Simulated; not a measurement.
# CH4GeOSe: atomisation energy

Wanted for CH4GeOSe: an atomisation energy. SMILES: [GeH3][O]C=[Se].

Program: the Python package of the program. Level of theory: PBE/def2-TZVP. These are calculated values, not measurements.

**1. Starting point**

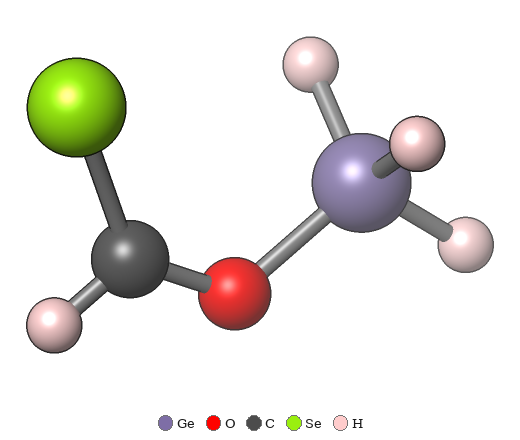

The structure that the script starts from, seen from a chosen angle (germanium purple, oxygen red, carbon dark grey, selenium green, hydrogen pink).

No structure file is read: the coordinates are typed or built in the script.

**2. The script**

Input file ch4geose_tae.py:

```python
"""Atomisation energy of CH4GeOSe at the given geometry."""

from collections import Counter

import dft


def single_point(molecule, charge=0, unpaired=0):
    calc = molecule.calculation().basis(gaussian="def2-TZVP").functional("PBE").accuracy("high")
    if charge:
        calc = calc.charge(charge)
    if unpaired:
        calc = calc.spin("collinear", total=unpaired)
    return calc.run(threads=1).report["free_energy_ev"]


def main() -> None:
    mol = (
        dft.Crystal.molecule()
        .atom("Ge", (-1.2212, -0.2468, 0.1106))
        .atom("O", (0.3804, -0.796, -0.5282))
        .atom("C", (1.5126, -0.0203, -0.3214))
        .atom("Se", (1.8938, 1.682, 0.5634))
        .atom("H", (-1.5858, 1.1229, -0.5171))
        .atom("H", (-2.308, -1.2892, -0.2564))
        .atom("H", (-1.1414, -0.1041, 1.6521))
        .atom("H", (2.4696, -0.3485, -0.7031))
    )

    # unpaired electrons of the ground-state atoms
    unpaired = {"Ge": 2, "O": 2, "C": 2, "Se": 2, "H": 1}
    counts = Counter(site.symbol for site in mol.cartesian_sites)
    atom_energy = {s: single_point(dft.Crystal.molecule().atom(s, (0, 0, 0)), 0, unpaired[s]) for s in counts}
    whole = single_point(mol, 0, 0)
    for s, e in atom_energy.items():
        print(f"{s:2s} x{counts[s]}  {e:14.5f} eV")
    print(f"CH4GeOSe: {whole:.5f} eV")
    split = sum(counts[s] * e for s, e in atom_energy.items()) - whole
    print(f"atomisation energy (no zero-point term): {23.060548 * split:.1f} kcal/mol, {split / sum(counts.values()):.3f} eV an atom")


if __name__ == "__main__":
    main()
```

**3. What the engine is handed**

The package turns the script's settings into the engine's input (first run):

```yaml
crystal:
  periodic: [false, false, false]
  atoms:
    - { symbol: Ge, position_ang: [0.0, 0.0, 0.0] }
accuracy: high
basis:
  gaussian:
    orbitals: def2-TZVP
hamiltonian:
  xc: pbe
magnetization:
  spin_polarized: true
  initial_magnetization: 2.0
```

**4. Running it**

Launch:

```bash
> python ch4geose_tae.py
```

What it wrote:

```text
Ge x1    -56507.21275 eV
O  x1     -2041.11714 eV
C  x1     -1028.48074 eV
Se x1    -65337.93669 eV
H  x4       -13.59523 eV
CH4GeOSe: -124995.45883 eV
atomisation energy (no zero-point term): 607.2 kcal/mol, 3.291 eV an atom
```

Wall time 37 s (1 thread of Arm Neoverse V1, shared host); peak memory 0.76 GiB.

**5. What changed from run to run**

The engine's inputs for some of the other runs:

Run 2, against run 1:

```diff
@@ -4 +4 @@
-    - { symbol: Ge, position_ang: [0.0, 0.0, 0.0] }
+    - { symbol: O, position_ang: [0.0, 0.0, 0.0] }
```

Run 4, against run 1:

```diff
@@ -4 +4 @@
-    - { symbol: Ge, position_ang: [0.0, 0.0, 0.0] }
+    - { symbol: Se, position_ang: [0.0, 0.0, 0.0] }
```

Run 6, against run 1:

```diff
@@ -4 +4,8 @@
-    - { symbol: Ge, position_ang: [0.0, 0.0, 0.0] }
+    - { symbol: Ge, position_ang: [-1.2212, -0.2468, 0.1106] }
+    - { symbol: O, position_ang: [0.3804, -0.796, -0.5282] }
+    - { symbol: C, position_ang: [1.5126, -0.0203, -0.3214] }
+    - { symbol: Se, position_ang: [1.8938, 1.682, 0.5634] }
+    - { symbol: H, position_ang: [-1.5858, 1.1229, -0.5171] }
+    - { symbol: H, position_ang: [-2.308, -1.2892, -0.2564] }
+    - { symbol: H, position_ang: [-1.1414, -0.1041, 1.6521] }
+    - { symbol: H, position_ang: [2.4696, -0.3485, -0.7031] }
@@ -11,3 +17,0 @@
-magnetization:
-  spin_polarized: true
-  initial_magnetization: 2.0
```

**6. The runs side by side**

One row for each of the 6 runs:

```tsv
run	system	unpaired or total moment	energy (eV)	<S²>	SCF cycles	CPU time (s)
1	Ge	2	-56507.2127	2.00	35	2.6
2	O	2	-2041.1171	2.00	36	0.79
3	C	2	-1028.4807	2.00	41	0.82
4	Se	2	-65337.9367	2.00	53	3.9
5	H	1	-13.5952	0.75	11	0.1
6	CH4GeOSe	not set	-124995.4588	0.00	26	27
```

Totals carry meaning only in balanced differences at one level of theory.

**7. Outcome**

| quantity | value |
| --- | --- |
| atomisation energy, no zero point | 607.2 kcal/mol |
| runs compared | 6 |

**Reading.** Zero-point motion and spin-orbit terms of the atoms are left out, and both would lower it. 607.2 kcal/mol from the electronic energies, without the zero-point term. Notes:
- The geometry is a force-field or estimated start, not a minimum of this method, and the basis set is short of its limit. All parts are taken at fixed geometry, without zero-point energy.
- The spin-orbit lowering of heavy atoms is left out.
